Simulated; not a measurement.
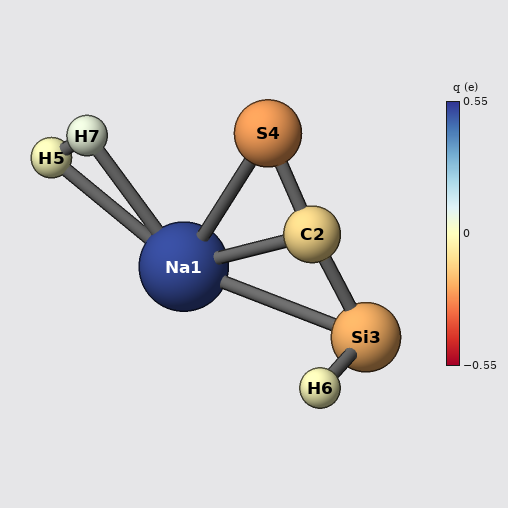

Atoms are coloured by their Mulliken charges. The geometry was computed by an optimisation with PBE0-D4/def2-TZVP. No frequency run is at hand to confirm it as a minimum. Level of theory: RKS PBE0-D4/def2-TZVP.

Which atom carries the highest charge (most positive or least negative)?

Answer. Na1 (0.51 e).

And the lowest?

Answer. S4 (−0.24 e).

Give the Mulliken charges atom by atom.

```tsv
atom	value (e)
Na1	0.51
C2	−0.12
Si3	−0.21
S4	−0.24
H5	0.00
H6	−0.01
H7	0.06
```

Mulliken values depend strongly on the basis set and can even reverse the polarity of a bond.

The PBE0-D4/def2-TZVP run behind this (7 atoms in its input) took 19 s of wall time on 2 threads of AMD EPYC 9R45. The host was shared, and the program was a development build.
